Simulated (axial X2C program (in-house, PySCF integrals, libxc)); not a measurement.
# Run report: AtGa, relativistic diatomic calculation

System: AtGa, single determinant with M_S = 0 and |Λ| = 0.
Method: B97-3, spin-free X2C-1e, At dyall-v2z, Ga dyall-v2z (cores contracted) (axial X2C program (in-house, PySCF integrals, libxc)).

**What the run reported**

- outcome: converged
- bond length rₑ: 2.709 Å
- ωₑ: 193.4 cm⁻¹
- energy at the minimum: −24817.10650 hartree
- depth below the fragments: 3.41 eV
- hardware: 1 thread of Arm Neoverse N1, 16 GiB of memory available, shared host
- wall time: 3.3 s
- peak memory: 0.34 GiB

**What is odd here**

This input holds a deliberate oddity: coarse grid (nrad = 45.0) (nth = 14.0). The program ran to the end. Its numbers are those of the input as typed; this run alone doesn't show how far the oddity moves them.

**Input file**
```
{"zs": [85, 31], "q": 0, "bas": ["dyall-v2z", "dyall-v2z"], "levels": ["PBE0", "HF", "PBE", "B97-3"], "cc": false, "r0": 2.71, "npts": 10, "nst": 2, "ntry": 6, "opt": {"nrad": 45, "nth": 14}}
```

The line is the task of a batch: nuclear charges, charge, bases, the levels to run, a first guess of the distance and further settings. This report covers B97-3 without spin-orbit coupling. The log is that of the reference distance 2.714 Å.

The run was one of a batch that the task file lists, launched with:
```bash
python <driver script> task.json out
```

**Log**
```
spin-free X2C-1e  B97-3
basis functions 182  fitting functions 1105  grid points 1232
iter        total energy     max residual
   1     -24817.105922933     1.14e-01
   2     -24817.106353421     4.83e-03
   3     -24817.106247887     7.23e-03
   4     -24817.106503577     3.47e-04
   5     -24817.106503672     2.60e-04
   6     -24817.106504087     2.43e-05
   7     -24817.106504096     6.00e-06
   8     -24817.106504097     1.04e-06
converged
one-electron -34959.00425951  Coulomb 10124.74611699  exact exchange -131.73976599  xc functional -364.88234310  nuclear repulsion 513.77374752
```

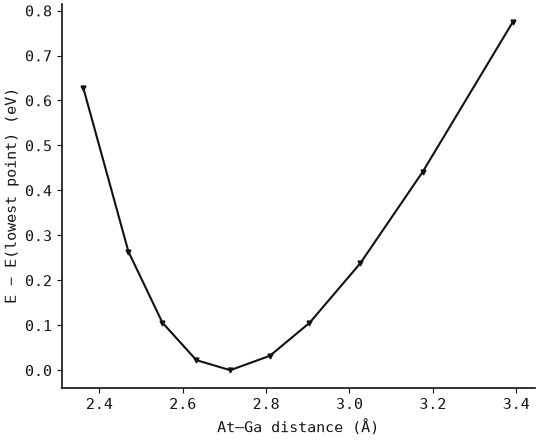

Figure 1. Energy at 10 bond lengths, for one set of occupations held fixed; the line joins the points. A polynomial of degree 6 through 9 points gives rₑ = 2.709 Å, ωₑ = 193.4 cm⁻¹, ωₑxₑ = 0.85 cm⁻¹ and Bₑ = 0.04428 cm⁻¹. The minimum lies 3.41 eV below At + Ga, each computed as one determinant at the same level.
